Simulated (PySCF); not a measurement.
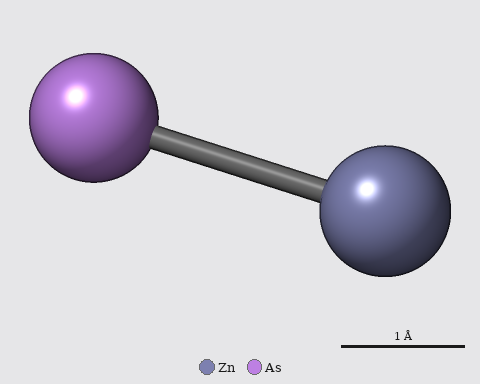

A diatomic species, drawn at its HF/3-21G (ROHF) bond length. Charge +1, triplet. Singly occupied orbitals: π↑↑. Program: PySCF 2.14.0; non-relativistic.

Give the equilibrium distance, the harmonic wavenumber and the dissociation energy to ground-configuration atoms with HF/3-21G (ROHF); LC-wPBE/3-21G (UKS); PBE0/3-21G (UKS).

The species is ZnAs(+).

```
              level  r_e (Å)  ω_e (cm⁻¹)  D_e (eV)
    HF/3-21G (ROHF)    2.537         212      0.41
LC-wPBE/3-21G (UKS)    2.396         222      1.93
   PBE0/3-21G (UKS)    2.424         221      2.24
```
